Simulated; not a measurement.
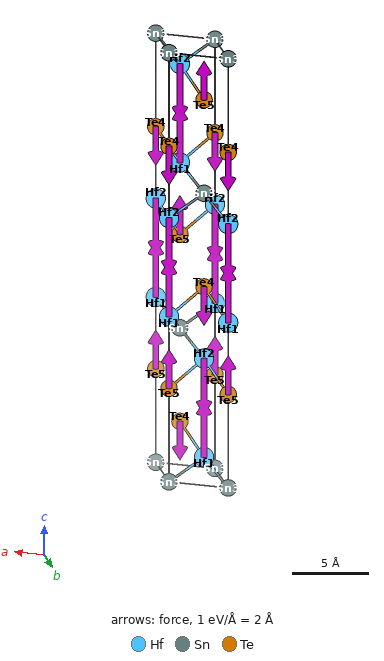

Starting geometry of crystalline Hf2SnTe2 (a generated structure, set up in R-3m) (coarse preliminary run) with the computed forces as purple arrows. Style: ball-and-stick. Shown: the conventional cell (3 times the calculation's cell), from a free direction. Lengths and directions refer to the drawn axes.

Method: DFT PBE, scalar-relativistic, plane waves, PAW. Set-up: plane-wave cutoff 420 eV; k-point mesh 6 × 6 × 6; occupations gaussian; smearing width 0.1 eV; no spin polarisation; cell and atoms relaxed; force threshold 0.04 eV/Å; at most 70 steps.

Is this structure relaxed? If not, where do the atoms go?

It isn't relaxed: the largest force vector, on Hf atoms, is 2.00 eV/Å. The atoms end up moving mostly along the starting forces (cosine between the two patterns 1.00). The largest moves relative to the cell, 0.14 Å, are those of Hf1 and Hf2. Hf2 goes along −c. Largest moves by element: Hf 0.14 Å, Te 0.12 Å. Sn stays in place. Cell: a = b 4.132 → 4.001 Å (−3.2 %), c 30.161 → 31.482 Å (+4.4 %). Volume −2.2 %. Near-neighbour distances that change, for instance: Hf1–Te4 3.057 → 2.889 Å, Hf1–Sn3 2.853 → 2.914 Å. Among the angles between lasting bonds that change: Hf1–Sn3–Hf2 87.2° → 93.3°, Hf1–Sn3–Hf1 92.8° → 86.7°, Sn3–Hf1–Sn3 92.8° → 86.7°. The space group stays R-3m (No. 166). The energy falls by 99.7 meV per atom in 5 accepted moves (6 points after the start). Largest force component: 2 eV/Å at the start, 0.0041 eV/Å at the end. Pressure: −3.04 GPa at the start and 0.00 GPa at the end. At 1 point the geometry stayed and the basis and grid were re-selected for the new cell (energy shift of 0.1 meV per atom at most each time). Cost: 3 min on 1 thread of Intel(R) Xeon(R) Platinum 8175M CPU @ 2.50GHz (Skylake/Cascade Lake) (shared host), peak memory 0.61 GiB.
